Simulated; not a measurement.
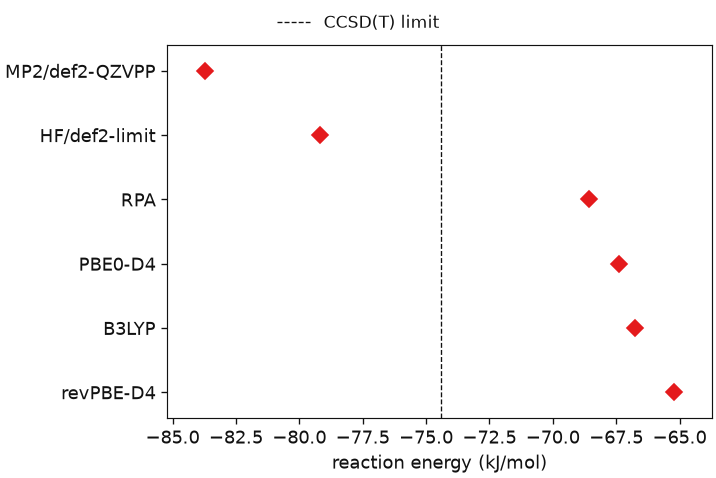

Electronic reaction energy of B₂SiH₅F (BB[SiH2]F) + CH₅BS (BCS) → CH₆BFSSi (BCS[SiH2]F) + B₂H₄ (BB) (SMILES in brackets) at several levels (functionals in def2-TZVPP unless a basis is named), isolated molecules at PBE0-D4 triple-zeta geometries, minima by their frequencies, no zero-point or thermal terms. The line is frozen-core CCSD(T) at the basis limit (MP2 extrapolated from triple and quadruple zeta, plus CCSD(T) less MP2 in a smaller set). RPA holds a correlation term that converges slowly with the basis, so part of the distance to the limit is basis error. No dispersion term is added to B3LYP. The distance of MP2/def2-QZVPP to the limit includes basis error.

**What do zero-point energy and temperature add?**

Zero-point change 1.8 kJ/mol; at 298.15 K and 1 bar the CCSD(T) limit plus thermal terms gives an enthalpy of reaction of −72.9 and a free energy of −65.2 kJ/mol (harmonic PBE0-D4 modes, ideal gas).

**Give the values.**

| level | kJ/mol | less CCSD(T) limit |
| --- | --- | --- |
| MP2/def2-QZVPP | −83.7 | −9.3 |
| HF/def2-limit | −79.2 | −4.8 |
| RPA | −68.6 | 5.9 |
| PBE0-D4 | −67.4 | 7.1 |
| B3LYP | −66.7 | 7.7 |
| revPBE-D4 | −65.2 | 9.2 |
| CCSD(T) limit | −74.4 | 0.0 |

Caveats: one conformer of each flexible molecule.
